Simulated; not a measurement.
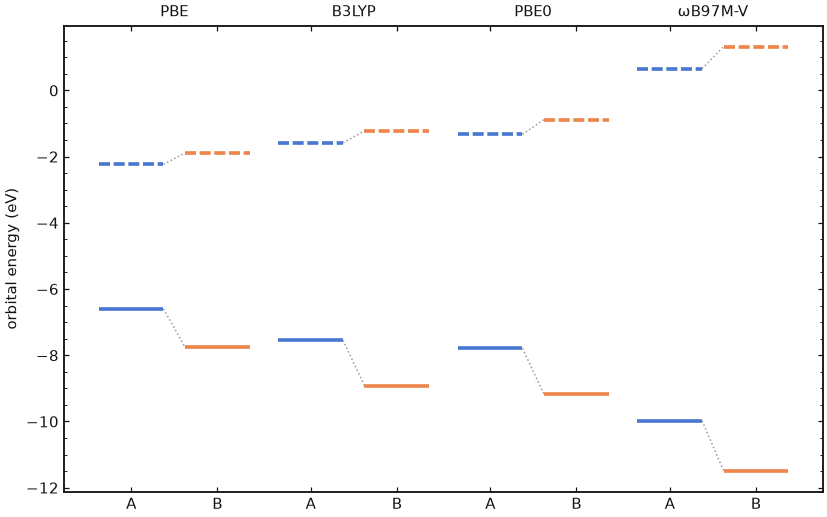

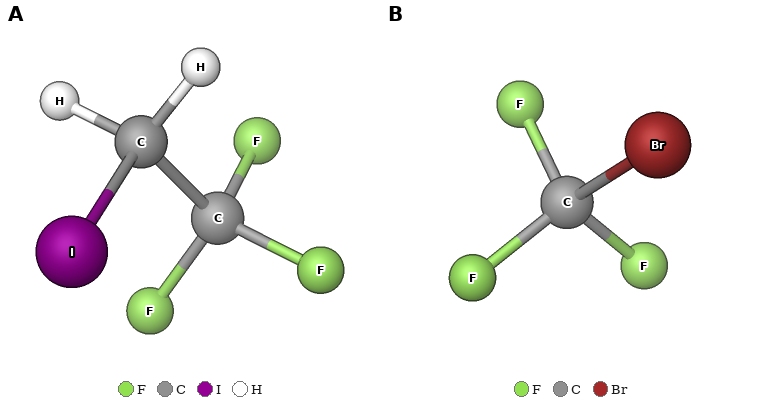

One change: A, C₂H₂F₃I (SMILES FC(F)(F)CI), becomes B, CBrF₃ (SMILES FC(F)(F)Br). CH₂I (bound through C) on C is replaced by Br. HOMO (solid) and LUMO (dashed) computed in def2-TZVPP at PBE0-D4/def2-TZVP geometries, both minima by their frequencies, gas phase. Empty levels above zero depend strongly on the basis.

What does the change do to HOMO and LUMO?

Answer. PBE: the HOMO falls by 1.15 eV, the LUMO rises by 0.34 eV, and the separation goes from 4.36 to 5.86 eV. B3LYP: the HOMO falls by 1.37 eV, the LUMO rises by 0.36 eV, and the separation goes from 5.96 to 7.70 eV. PBE0: the HOMO falls by 1.39 eV, the LUMO rises by 0.45 eV, and the separation goes from 6.47 to 8.31 eV. ωB97M-V: the HOMO falls by 1.50 eV, the LUMO rises by 0.66 eV, and the separation goes from 10.64 to 12.80 eV.

Do the functionals agree on the effect?

Answer. They agree on the direction for both levels; the HOMO shift lies between −1.50 and −1.15 eV and the LUMO shift between 0.34 and 0.66 eV, while the separations themselves differ by up to 6.9 eV between functionals.

Note: core potentials past krypton; spin-orbit coupling is left out, and with I it can shift these values.
